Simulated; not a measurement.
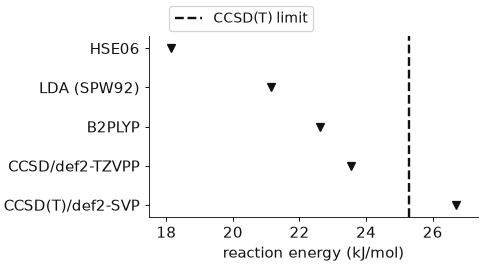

Electronic reaction energy of C₂H₈B₂ (BC(B)C) → C₂H₈B₂ (BBCC) (SMILES in brackets) at several levels (functionals in def2-TZVPP unless a basis is named), isolated molecules at PBE0-D4 triple-zeta geometries, minima by their frequencies, no zero-point or thermal terms. The line is frozen-core CCSD(T) at the basis limit (MP2 extrapolated from triple and quadruple zeta, plus CCSD(T) less MP2 in a smaller set). B2PLYP holds a correlation term that converges slowly with the basis, so part of the distance to the limit is basis error. No dispersion term is added to B2PLYP. The distance of CCSD/def2-TZVPP and CCSD(T)/def2-SVP to the limit includes basis error.

### Which level comes closest to the line (CCSD(T) limit), and which misses most?

Closest CCSD(T)/def2-SVP (26.7 kJ/mol), against 25.3 kJ/mol; farthest HSE06 (18.1 kJ/mol).

### What do zero-point energy and temperature add?

Zero-point change 2.6 kJ/mol; at 298.15 K and 1 bar the CCSD(T) limit plus thermal terms gives an enthalpy of reaction of 28.1 and a free energy of 26.2 kJ/mol (harmonic PBE0-D4 modes, ideal gas).

Caveats: one conformer of each flexible molecule.
